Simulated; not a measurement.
# Dielectric response of BN (10-10) films, part 3 of 5

Aim: the electronic and static ε of wurtzite BN (10-10) from films of several thicknesses in a field.

Plane-wave DFT, PBE, built-in PAW (the session's first sound run).

So far. Step 8 (Field on, atoms free, 12 atoms, field -0.05 V/Å): The dipole is -0.0200 e·Å, and the gap on the mesh 3.632 eV. Step 9 (Response with the atoms relaxed, 12 atoms, units 3): The induced dipole is that of a conductor 6.71 Å thick.

## Step 10: Relaxing the film, 16 atoms, units 4

This step: plane-wave DFT, PBE, built-in PAW.

System of this step: BN (10-10), 4 units. The cell holds 16 atoms: 8 B and 8 N. Its edges and angles: a = 2.550 Å, b = 4.220 Å, c = 25.361 Å, α = 90.0°, β = 90.0°, γ = 90.0°. It derives from BN (wurtzite BN). Vacuum lies along c.

The next thickness, treated alike, so that differences show the interior and the faces cancel.

input.yaml

```yaml
crystal:
  lattice:
    - [2.55, 0.0, 0.0]
    - [0.0, 4.22, 0.0]
    - [0.0, 0.0, 25.3612159322]
  atoms:
    - { symbol: B, position: [0.0, 0.0, 0.3548725749] }
    - { symbol: "N", position: [0.0, 0.375, 0.3548725749] }
    - { symbol: B, position: [0.5, 0.5, 0.3838980599] }
    - { symbol: "N", position: [0.5, 0.875, 0.3838980599] }
    - { symbol: B, position: [0.5, 0.0, 0.44194903] }
    - { symbol: "N", position: [0.5, 0.375, 0.44194903] }
    - { symbol: B, position: [0.0, 0.5, 0.470974515] }
    - { symbol: "N", position: [0.0, 0.875, 0.470974515] }
    - { symbol: B, position: [0.0, 0.0, 0.529025485] }
    - { symbol: "N", position: [0.0, 0.375, 0.529025485] }
    - { symbol: B, position: [0.5, 0.5, 0.55805097] }
    - { symbol: "N", position: [0.5, 0.875, 0.55805097] }
    - { symbol: B, position: [0.5, 0.0, 0.6161019401] }
    - { symbol: "N", position: [0.5, 0.375, 0.6161019401] }
    - { symbol: B, position: [0.0, 0.5, 0.6451274251] }
    - { symbol: "N", position: [0.0, 0.875, 0.6451274251] }
kpoints:
  mp_grid: { grid: [10, 6, 1] }
hamiltonian:
  xc: pbe
scf:
  occupations: { method: fixed }
  convergence: { dr2_threshold: 1.0e-09 }
efield:
  axis: 3
  dipole_correction: true
  ramp_position: 0.97
  ramp_width: 0.06
relax:
  f_tol: 0.003
  max_steps: 100
output:
  write_potential: true
  write_density: true
  volumetric_format: npy
```

Started as:

```bash
> dft run input.yaml --threads 4 --pin off --max-ram 8192MiB --backend cpu --events-out ev --progress --plain --runs-dir out
```

Numbers of over 12 decimals in the logs are rounded to 6 here.

Log:

```text
[...]
Crystal: 16 atoms, lattice volume = 272.912 Å³
Basis set: ecut = 420 eV, 5339 PW (Γ), exchange–correlation on 36×60×360 points (8 copies of the dense FFT grid, shifted against one another)
Bands: 48, of which v1, the nominal top of the filled ones, is band 32 counted from 1 (31 counted from 0)
Symmetry: 2 space group operations
[...]
- { symbol: B, position: [0.500000, 0.504742, 0.557122] }
    - { symbol: N, position: [0.500000, 0.873951, 0.557517] }
    - { symbol: B, position: [0.500000, -0.00608994, 0.620813] }
    - { symbol: N, position: [0.500000, 0.367767, 0.620238] }
    - { symbol: B, position: [-9.482682900540271e-18, 0.529584, 0.636539] }
    - { symbol: N, position: [-2.1226512694301073e-18, 0.857285, 0.643205] }
[key lines of the parts left out:]
SCF converged after 5 iterations
Free energy (F): -4335.335040 eV
Fermi energy:    -0.287405 eV
Dipole field:    D = 0.000000 V/Å  (p = 0.000000 e·Å, saw-weighted, corrected)
Work function:   Φ+ = 6.3382 eV   Φ− = 6.3382 eV
```

Elapsed: 56 s, on 4 threads of Arm Neoverse V1, shared host; peak memory 0.72 GiB; 3.7 min of CPU time.

Relaxation path:

```
step  energy less that of the first step (eV)  largest force component (eV/Å)
   1                                   0.0000                          4.4438
   2                                  -1.9457                          2.7104
   3                                  -2.5052                          0.9653
   4                                  -2.6070                          0.6266
   5                                  -2.6276                          0.1332
   6                                  -2.6292                          0.0293
   7                                  -2.6293                          0.0086
   8                                  -2.6293                          0.0013
```

The run keeps the 2 symmetry operations that it works with, so distortions that break them were not tested.

The atoms that moved most (Å):

```
atom     dx      dy      dz  length
 B15  0.000   0.125  -0.218   0.251
  B1  0.000   0.125   0.218   0.251
 B13  0.000  -0.026   0.119   0.122
  B3  0.000  -0.026  -0.119   0.122
  N4  0.000  -0.031  -0.105   0.109
 N14  0.000  -0.031   0.105   0.109
  N2  0.000  -0.075   0.049   0.089
 N16  0.000  -0.075  -0.049   0.089
```

Final coordinates:

```xyz
16
Lattice="2.5500 0.0000 0.0000 0.0000 4.2200 0.0000 0.0000 0.0000 25.3612" Properties=species:S:1:pos:R:3
B     0.0000    0.1248    9.2178
N     0.0000    1.5077    9.0488
B     1.2750    2.0843    9.6166
N     1.2750    3.6620    9.6312
B     1.2750    0.0200   11.2319
N     1.2750    1.5781   11.2219
B     0.0000    2.1047   11.9296
N     0.0000    3.6884   11.9231
B     0.0000   -0.0053   13.4316
N     0.0000    1.5784   13.4382
B     1.2750    2.1300   14.1293
N     1.2750    3.6881   14.1393
B     1.2750   -0.0257   15.7446
N     1.2750    1.5520   15.7300
B     0.0000    2.2348   16.1434
N     0.0000    3.6177   16.3125
```

The relaxation took 8 steps and lowered the energy by 2.6 eV; the largest force on the free atoms ends at 0.0013 eV/Å.

The gap is 3.77 eV, with the valence edge 6.34 eV and the conduction edge 2.56 eV under the upper vacuum level.

## Step 11: Single point on the relaxed film, 16 atoms, units 4

The next thickness, treated alike, so that differences show the interior and the faces cancel.

input.yaml

```yaml
crystal:
  lattice:
    - [2.55, 0.0, 0.0]
    - [0.0, 4.22, 0.0]
    - [0.0, 0.0, 25.3612159322]
  atoms:
    - { symbol: B, position: [0.0, 0.0295840325, 0.3634605565] }
    - { symbol: "N", position: [0.0, 0.3572852818, 0.3567949521] }
    - { symbol: B, position: [0.5, 0.4939100507, 0.3791865867] }
    - { symbol: "N", position: [0.5, 0.8677671452, 0.3797622302] }
    - { symbol: B, position: [0.5, 0.0047419581, 0.4428776357] }
    - { symbol: "N", position: [0.5, 0.3739509337, 0.4424825362] }
    - { symbol: B, position: [0.0, 0.4987405537, 0.4703875859] }
    - { symbol: "N", position: [0.0, 0.8740200261, 0.4701296812] }
    - { symbol: B, position: [0.0, -0.0012594439, 0.5296124145] }
    - { symbol: "N", position: [0.0, 0.3740200282, 0.529870318] }
    - { symbol: B, position: [0.5, 0.5047419608, 0.5571223645] }
    - { symbol: "N", position: [0.5, 0.873950936, 0.5575174635] }
    - { symbol: B, position: [0.5, -0.0060899428, 0.6208134142] }
    - { symbol: "N", position: [0.5, 0.367767152, 0.6202377692] }
    - { symbol: B, position: [0.0, 0.5295840395, 0.6365394435] }
    - { symbol: "N", position: [0.0, 0.8572852883, 0.6432050482] }
kpoints:
  mp_grid: { grid: [10, 6, 1] }
hamiltonian:
  xc: pbe
scf:
  occupations: { method: fixed }
  convergence: { dr2_threshold: 1.0e-09 }
efield:
  axis: 3
  dipole_correction: true
  ramp_position: 0.97
  ramp_width: 0.06
output:
  eigenvalues: true
  write_potential: true
  write_density: true
  volumetric_format: npy
  elf: true
```

Log:

```text
[...]
Crystal: 16 atoms, lattice volume = 272.912 Å³
Basis set: ecut = 420 eV, 5339 PW (Γ)
Bands: 48, of which v1, the nominal top of the filled ones, is band 32 counted from 1 (31 counted from 0)
Symmetry: 2 space group operations
k-points: 24 of 60 (time reversal used)
[...]
k-point 1: bands = [... 28 lower, -1.3602, -0.9186, -0.7545, -0.4423, 4.8241, 5.0090, 5.9970, 6.1188, ... 12 higher]
  k-point 2: bands = [... 28 lower, -1.8619, -1.2716, -0.8111, -0.5260, 4.6144, 4.7424, 6.2552, 6.3250, ... 12 higher]
  k-point 23: bands = [... 28 lower, -3.3071, -3.3071, -1.2000, -1.2000, 3.4863, 3.4863, 6.7299, 6.7299, ... 12 higher]
[key lines of the parts left out:]
SCF converged after 9 iterations
Free energy (F): -4335.335003 eV
Fermi energy:    -0.287259 eV
Dipole field:    D = 0.000000 V/Å  (p = 0.000000 e·Å, saw-weighted, corrected)
Work function:   Φ+ = 6.3379 eV   Φ− = 6.3379 eV
```

Wall time 13 s (4 threads); peak memory 0.78 GiB.

The gap is 3.77 eV, with the valence edge 6.34 eV and the conduction edge 2.56 eV under the upper vacuum level.

## Step 12: Atoms held, 16 atoms, units 4, field 0.1 V/Å

Changes to input.yaml since step 11:

```diff
@@ -28,3 +28,3 @@
   occupations: { method: fixed }
-  convergence: { dr2_threshold: 1.0e-09 }
+  convergence: { dr2_threshold: 1.0e-10 }
 efield:
@@ -34,4 +34,4 @@
   ramp_width: 0.06
+  amplitude: 0.1
 output:
-  eigenvalues: true
   write_potential: true
@@ -39,2 +39 @@
   volumetric_format: npy
-  elf: true
```

Log:

```text
[...]
Crystal: 16 atoms, lattice volume = 272.912 Å³
Basis set: ecut = 420 eV, 5339 PW (Γ)
Bands: 48, of which v1, the nominal top of the filled ones, is band 32 counted from 1 (31 counted from 0)
Symmetry: 2 space group operations
k-points: 24 of 60 (time reversal used)
[...]
k-point 0: bands = [... 28 lower, -1.1129, -0.8586, -0.5415, -0.2822, 4.7846, 5.1461, 5.7044, 6.1107, ... 12 higher]
  k-point 1: bands = [... 28 lower, -1.3602, -0.9246, -0.7524, -0.4361, 4.7511, 5.0674, 5.7987, 6.1610, ... 12 higher]
  k-point 2: bands = [... 28 lower, -1.8623, -1.2695, -0.8208, -0.5165, 4.5582, 4.7948, 6.1987, 6.3370, ... 12 higher]
  k-point 23: bands = [... 28 lower, -3.3383, -3.2762, -1.2717, -1.1289, 3.4164, 3.5553, 6.7207, 6.7362, ... 12 higher]
[key lines of the parts left out:]
SCF converged after 13 iterations
Free energy (F): -4335.337291 eV
Fermi energy:    -0.282199 eV
Dipole field:    D = 0.030336 V/Å  (p = 0.045752 e·Å, saw-weighted, corrected)
```

Run time: 15 s. Hardware: 4 threads; peak memory 0.76 GiB.

The dipole is 0.0458 e·Å, and the gap on the mesh 3.699 eV.

## Step 13: Single point, 16 atoms, units 4, field -0.1 V/Å

Changes to input.yaml since step 12:

```diff
@@ -34,3 +34,3 @@
   ramp_width: 0.06
-  amplitude: 0.1
+  amplitude: -0.1
 output:
```

Log:

```text
[...]
Crystal: 16 atoms, lattice volume = 272.912 Å³
Basis set: ecut = 420 eV, 5339 PW (Γ)
Bands: 48, of which v1, the nominal top of the filled ones, is band 32 counted from 1 (31 counted from 0)
Symmetry: 2 space group operations
k-points: 24 of 60 (time reversal used)
[...]
k-point 0: bands = [... 28 lower, -1.1129, -0.8586, -0.5415, -0.2822, 4.7846, 5.1461, 5.7041, 6.1107, ... 12 higher]
  k-point 1: bands = [... 28 lower, -1.3602, -0.9246, -0.7524, -0.4361, 4.7511, 5.0674, 5.7984, 6.1610, ... 12 higher]
  k-point 2: bands = [... 28 lower, -1.8623, -1.2695, -0.8208, -0.5165, 4.5582, 4.7948, 6.1986, 6.3370, ... 12 higher]
  k-point 23: bands = [... 28 lower, -3.3383, -3.2762, -1.2717, -1.1289, 3.4164, 3.5553, 6.7207, 6.7362, ... 12 higher]
[key lines of the parts left out:]
SCF converged after 13 iterations
Free energy (F): -4335.337291 eV
Fermi energy:    -0.282199 eV
Dipole field:    D = -0.030335 V/Å  (p = -0.045752 e·Å, saw-weighted, corrected)
```

Wall time 15 s (4 threads); peak memory 0.76 GiB; 60 s of CPU time.

The dipole is -0.0458 e·Å, and the gap on the mesh 3.699 eV.

## Step 14: Response with the atoms held, 16 atoms, units 4

This step: plane-wave DFT, PBE, built-in PAW; response to a field along the normal, atoms held.

Local field over the applied field, running mean. From the potentials at -0.1 and 0.1 V/Å; running mean over 2.208 Å, taken twice. The local field over applied field by z:

| z (Å) | local field over applied field |
| --- | --- |
| 5 | 0.996 |
| 6 | 0.969 |
| 7 | 0.847 |
| 8 | 0.586 |
| 9 | 0.316 |
| 10 | 0.196 |
| 11 | 0.189 |
| 12 | 0.199 |
| 13 | 0.201 |
| 14 | 0.193 |
| 15 | 0.187 |
| 16 | 0.254 |
| 17 | 0.478 |
| 18 | 0.766 |
| 19 | 0.941 |
| 20 | 0.991 |
| 21 | 0.999 |

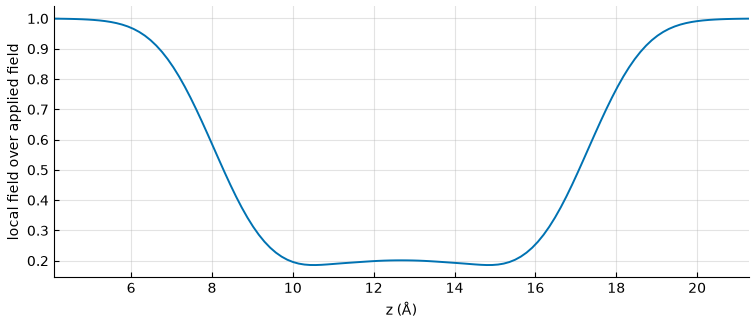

Local field over applied field against z.

The induced dipole is that of a conductor 7.69 Å thick.

## Step 15: Relaxation, 24 atoms, units 6

This step: plane-wave DFT, PBE, built-in PAW.

System of this step: BN (10-10), 6 units. The cell holds 24 atoms: 12 B and 12 N. Cell: a = 2.550 Å, b = 4.220 Å, c = 29.778 Å, α = 90.0°, β = 90.0°, γ = 90.0°. It derives from BN (wurtzite BN). Vacuum lies along c.

The next thickness, treated alike, so that differences show the interior and the faces cancel.

input.yaml

```yaml
crystal:
  lattice:
    - [2.55, 0.0, 0.0]
    - [0.0, 4.22, 0.0]
    - [0.0, 0.0, 29.7779454915]
  atoms:
    - { symbol: B, position: [0.0, 0.0, 0.3022371037] }
    - { symbol: "N", position: [0.0, 0.375, 0.3022371037] }
    - { symbol: B, position: [0.5, 0.5, 0.3269574658] }
    - { symbol: "N", position: [0.5, 0.875, 0.3269574658] }
    - { symbol: B, position: [0.5, 0.0, 0.3763981898] }
    - { symbol: "N", position: [0.5, 0.375, 0.3763981898] }
    - { symbol: B, position: [0.0, 0.5, 0.4011185519] }
    - { symbol: "N", position: [0.0, 0.875, 0.4011185519] }
    - { symbol: B, position: [0.0, 0.0, 0.4505592759] }
    - { symbol: "N", position: [0.0, 0.375, 0.4505592759] }
    - { symbol: B, position: [0.5, 0.5, 0.475279638] }
    - { symbol: "N", position: [0.5, 0.875, 0.475279638] }
    - { symbol: B, position: [0.5, 0.0, 0.524720362] }
    - { symbol: "N", position: [0.5, 0.375, 0.524720362] }
    - { symbol: B, position: [0.0, 0.5, 0.5494407241] }
    - { symbol: "N", position: [0.0, 0.875, 0.5494407241] }
    - { symbol: B, position: [0.0, 0.0, 0.5988814481] }
    - { symbol: "N", position: [0.0, 0.375, 0.5988814481] }
    - { symbol: B, position: [0.5, 0.5, 0.6236018102] }
    - { symbol: "N", position: [0.5, 0.875, 0.6236018102] }
    - { symbol: B, position: [0.5, 0.0, 0.6730425342] }
    - { symbol: "N", position: [0.5, 0.375, 0.6730425342] }
    - { symbol: B, position: [0.0, 0.5, 0.6977628963] }
    - { symbol: "N", position: [0.0, 0.875, 0.6977628963] }
kpoints:
  mp_grid: { grid: [10, 6, 1] }
hamiltonian:
  xc: pbe
scf:
  occupations: { method: fixed }
  convergence: { dr2_threshold: 1.0e-09 }
efield:
  axis: 3
  dipole_correction: true
  ramp_position: 0.97
  ramp_width: 0.06
relax:
  f_tol: 0.003
  max_steps: 100
output:
  write_potential: true
  write_density: true
  volumetric_format: npy
```

Log:

```text
[...]
Crystal: 24 atoms, lattice volume = 320.440 Å³
Basis set: ecut = 420 eV, 6265 PW (Γ), exchange–correlation on 36×60×400 points (8 copies of the dense FFT grid, shifted against one another)
Bands: 72, of which v1, the nominal top of the filled ones, is band 48 counted from 1 (47 counted from 0)
Symmetry: 2 space group operations
[...]
- { symbol: B, position: [0.0, -0.00206922, 0.599407] }
    - { symbol: N, position: [0.0, 0.374237, 0.599562] }
    - { symbol: B, position: [0.5, 0.505129, 0.622999] }
    - { symbol: N, position: [0.5, 0.874241, 0.623448] }
    - { symbol: B, position: [0.5, -0.00645739, 0.677083] }
    - { symbol: N, position: [0.5, 0.367855, 0.676539] }
    - { symbol: B, position: [0.0, 0.529708, 0.690548] }
    - { symbol: N, position: [0.0, 0.857240, 0.696293] }
[key lines of the parts left out:]
SCF converged after 5 iterations
Free energy (F): -6504.281862 eV
Fermi energy:    1.313045 eV
Dipole field:    D = 0.000000 V/Å  (p = 0.000000 e·Å, saw-weighted, corrected)
Work function:   Φ+ = 6.4527 eV   Φ− = 6.4527 eV
```

Run time: 1.7 min. Hardware: 4 threads; peak memory 0.97 GiB.

Step by step:

```
step  energy less that of the first step (eV)  largest force component (eV/Å)
   1                                   0.0000                          4.4505
   2                                  -1.9523                          2.7239
   3                                  -2.4893                          0.9082
   4                                  -2.6099                          0.1525
   5                                  -2.6143                          0.0867
   6                                  -2.6146                          0.0052
   7                                  -2.6146                          0.0025
```

The run keeps the 2 symmetry operations that it works with, so distortions that break them were not tested.

The atoms that moved most (Å):

```
atom     dx      dy      dz  length
  B1  0.000   0.125   0.215   0.249
 B23  0.000   0.125  -0.215   0.249
  B3  0.000  -0.027  -0.120   0.123
 B21  0.000  -0.027   0.120   0.123
 N22  0.000  -0.030   0.104   0.108
  N4  0.000  -0.030  -0.104   0.108
 N24  0.000  -0.075  -0.044   0.087
  N2  0.000  -0.075   0.044   0.087
```

Final coordinates:

```xyz
24
Lattice="2.5500 0.0000 0.0000 0.0000 4.2200 0.0000 0.0000 0.0000 29.7779" Properties=species:S:1:pos:R:3
B     0.0000    0.1254    9.2149
N     0.0000    1.5076    9.0438
B     1.2750    2.0827    9.6158
N     1.2750    3.6623    9.6320
B     1.2750    0.0216   11.2263
N     1.2750    1.5793   11.2130
B     0.0000    2.1013   11.9289
N     0.0000    3.6893   11.9242
B     0.0000    0.0040   13.4155
N     0.0000    1.5812   13.4198
B     1.2750    2.1091   14.1518
N     1.2750    3.6911   14.1457
B     1.2750   -0.0009   15.6262
N     1.2750    1.5811   15.6322
B     0.0000    2.1140   16.3625
N     0.0000    3.6912   16.3582
B     0.0000   -0.0087   17.8491
N     0.0000    1.5793   17.8537
B     1.2750    2.1316   18.5516
N     1.2750    3.6893   18.5650
B     1.2750   -0.0273   20.1621
N     1.2750    1.5523   20.1459
B     0.0000    2.2354   20.5631
N     0.0000    3.6176   20.7342
```

Running mean over 2.208 Å of the planar mean; the ramp of the sawtooth is left out. The electron's electrostatic potential energy less the highest filled level by z:

```
z (Å)  electron's electrostatic potential energy less the highest filled level (eV)
    4                                                                          6.45
    5                                                                          6.45
    6                                                                          6.44
    7                                                                          6.24
    8                                                                          1.98
    9                                                                         -7.29
   10                                                                         -9.36
   11                                                                         -8.58
   12                                                                         -9.03
   13                                                                         -8.94
   14                                                                         -9.00
   15                                                                         -8.99
   16                                                                         -9.00
   17                                                                         -8.97
   18                                                                         -8.99
   19                                                                         -8.64
   20                                                                         -9.06
   21                                                                         -5.99
   22                                                                          3.86
   23                                                                          6.34
   24                                                                          6.45
   25                                                                          6.45
   26                                                                          6.45
```

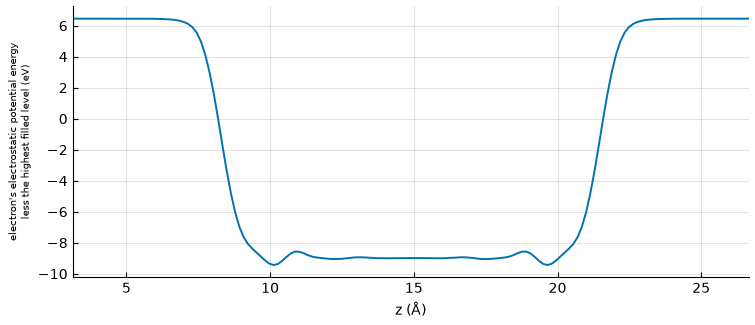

Electron's electrostatic potential energy less the highest filled level, plotted against z.

The relaxation took 7 steps and lowered the energy by 2.6 eV; the largest force on the free atoms ends at 0.0025 eV/Å.

The gap is 3.86 eV, with the valence edge 6.45 eV and the conduction edge 2.59 eV under the upper vacuum level.

## Step 16: Side by side

Times are for 4 threads of Arm Neoverse V1, shared host. The runs compared:

```
no.  units  gap by band count (eV)  ionisation energy, upper face (eV)  electron affinity, upper face (eV)     time  memory (GiB)
  1      3                   3.641                               6.080                               2.439     36 s          0.61
  2      4                   3.774                               6.338                               2.565     56 s          0.72
  3      6                   3.860                               6.453                               2.593  1.7 min          0.97
```

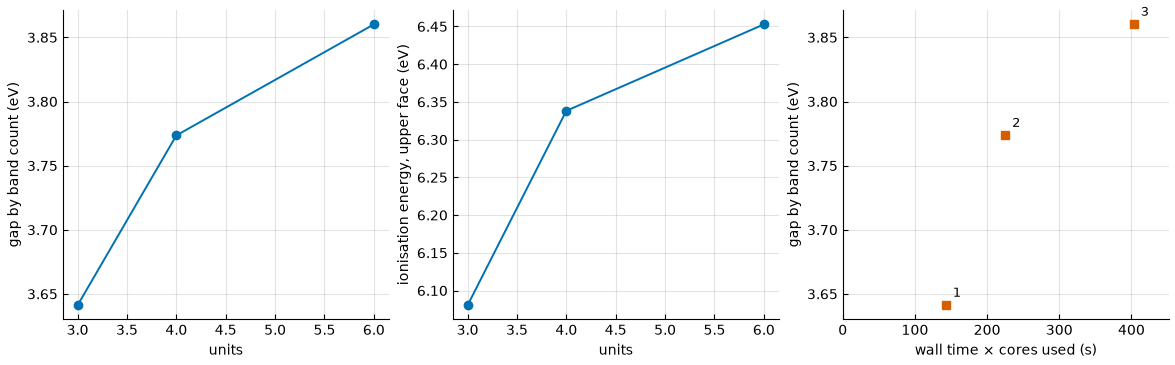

The series as plots; the last panel sets the first result against cost, with the runs numbered as in the table.

The valence density, planar mean (3) oscillates, so the rows of the table below give means over windows of 2 Å about each position, cut where the curve ends. Its maxima inside the range that stand out by 2 % of the span (Å: e/Å³): 9.4: 1.09, 11.6: 1.02, 13.7: 1.09. Its minima: 10.4: 0.304, 12.7: 0.304.

The runs together. Valence density, planar mean against z; means over each step:

```
z (Å)  3 (e/Å³)  4 (e/Å³)  6 (e/Å³)
    4    1.2e-6    1.3e-6    1.3e-6
    6    4.2e-4    4.3e-4    4.4e-4
    8     0.200     0.194     0.195
   10     0.665     0.676     0.678
   12     0.670     0.684     0.685
   14     0.679     0.689     0.694
   16    0.0164     0.699     0.700
   18    3.4e-5    0.0318     0.696
   20         0    6.4e-5     0.700
   22         0         0     0.113
```

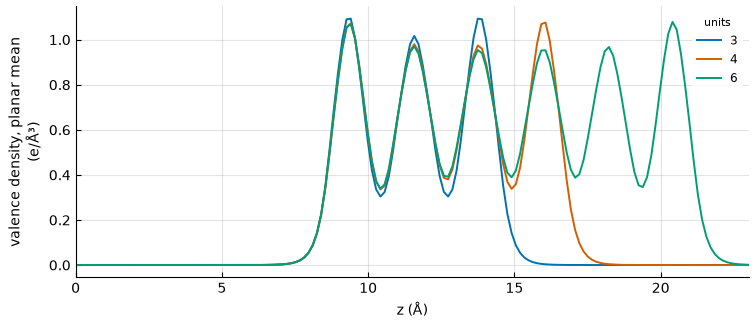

Valence density, planar mean, plotted against z.

(Part 3 of 5 ends here.)

[Logs are printed without paths, hosts, clocks, repeated set-up lines and the standing remarks that a program may print on its own settings, such as how far it seeks lower states.]

[Hosts, paths, dates, database ids (printed as entryN), source tags and the programs' standing remarks are cut or masked in the printed files.]

[Maps of the electrostatic potential energy from the program leave out the sawtooth potential of an applied field or a dipole correction, so their vacuum need not be flat; planar profiles and work functions include it.]
